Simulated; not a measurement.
# C₂H₂F₂Ga (SMILES C=[C][Ga]([F])[F]) (doublet): what the fields show

Input

```
basis:
  gaussian:
    orbitals: def2-TZVPD
crystal:
  periodic: [false, false, false]
  atoms:
    - {symbol: C, position_ang: [0.851874, -1.294535, 0.160571]}
    - {symbol: C, position_ang: [-0.067688, -1.967232, -0.493855]}
    - {symbol: F, position_ang: [-1.020777, -4.318221, -2.441841]}
    - {symbol: F, position_ang: [-3.087405, -2.505820, -1.400053]}
    - {symbol: Ga, position_ang: [-1.379483, -2.920914, -1.437114]}
    - {symbol: H, position_ang: [1.385644, -0.428568, -0.286447]}
    - {symbol: H, position_ang: [1.149769, -1.552152, 1.199549]}
magnetization:
  spin_polarized: true
  initial_magnetization: 1
hamiltonian:
  xc: pbe0
output: {forces: true, orbitals: {seedname: orbitals}}
```

Run with:

```sh
dft run input.yaml --threads 2 --pin off --max-ram 4350MiB --events-out events.jsonl --progress --plain --runs-dir runs
```

Geometry: PBE-D3(BJ)/def2-SVP.

All numbers below come from isolated molecule in a Gaussian basis; Kohn-Sham density functional theory, functional PBE0.

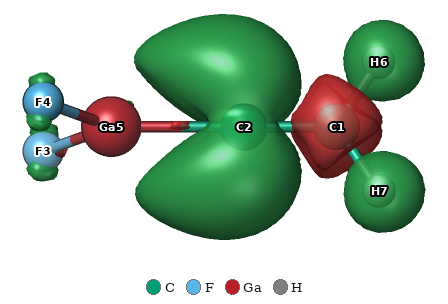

Figure 1. Isosurfaces of the spin density at +0.02 (green) and −0.02 e/Å³ (red), seen from one side.

Q: Describe the spin distribution.

A: The unpaired spin (1 electron) lies mostly on C2 (about 0.7) and Ga5 (about 0.2), in electrons by Hirshfeld's partition.

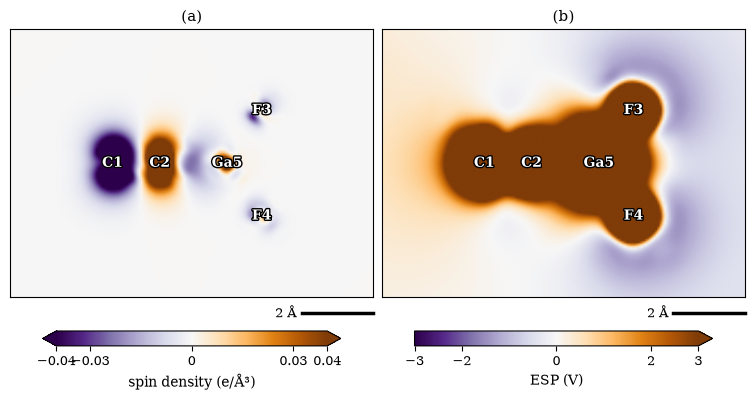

Figure 2. (a) spin density (α minus β); (b) electrostatic potential on the plane of atoms C2, Ga5 and F4.

Q: Describe what can be read from this map.

A:
- The section cuts through C, F and Ga sites.
- In this plane, outside the dense part of the molecule, the potential is most negative (−1.4 V) near F3 and F4.

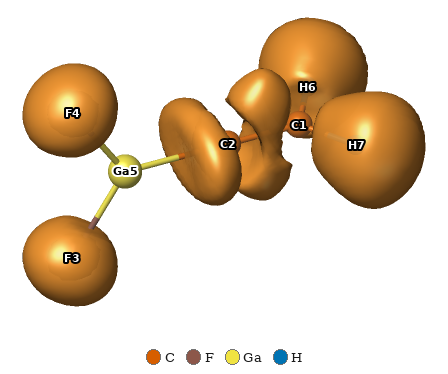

Figure 3. Isosurface of the electron localisation function at 0.75 (orange), seen at a tilt. Only the valence region is drawn (cores and ρ < 0.01 e/Å³ removed).

Q: Describe the localisation domains.

A: At this value the surface marks out one region between bonded C–C atoms (shared pairs), two regions around hydrogen nuclei, one lobe of the valence shell of C pointing towards Ga (polar bonds) and two regions wrapped around F (the valence shell of each).


C–C (1.31 Å): the ELF peaks at about 0.90 between the atoms: a multiple bond. Ga–F (1.76 Å): the ELF peaks at about 0.80 in the valence shell of F, 0.5 Å from its nucleus, and is about 0.20 at the midpoint.

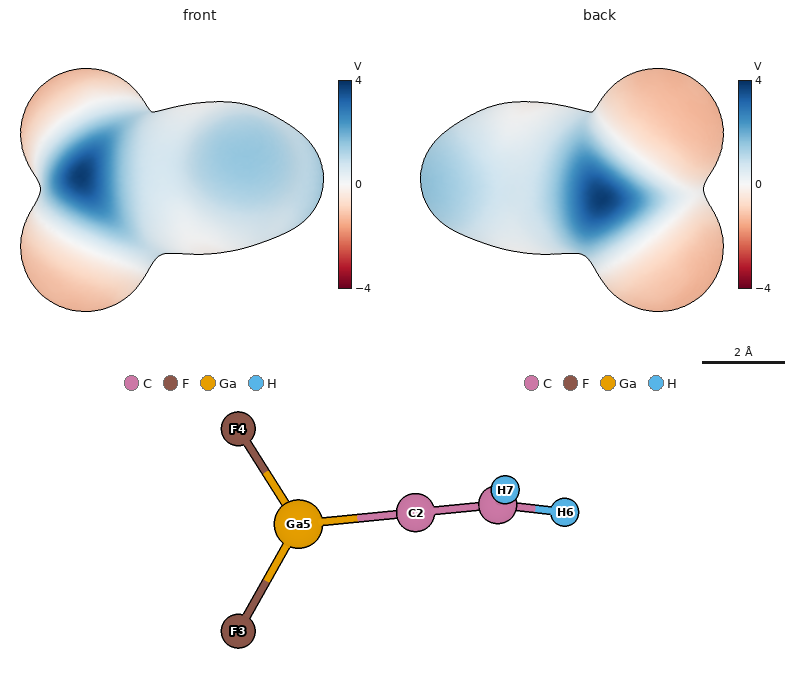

Figure 4. The molecular electrostatic potential painted on the density surface at 0.002 e/bohr³, seen from the front and from behind; the colour scale runs from red (negative) to blue (positive). The bare structure is drawn below in the same view.

Q: Where is the surface potential most negative and most positive?

A: The most negative region (about −1.3 V) lies over F3 and F4, the most positive (about +3.7 V) over Ga5.

Time and hardware: the run behind this (7 atoms in its input) took 13 s of wall time on 2 threads of Intel Xeon Platinum 8488C (Sapphire Rapids). The host was shared, and the program was a development build.
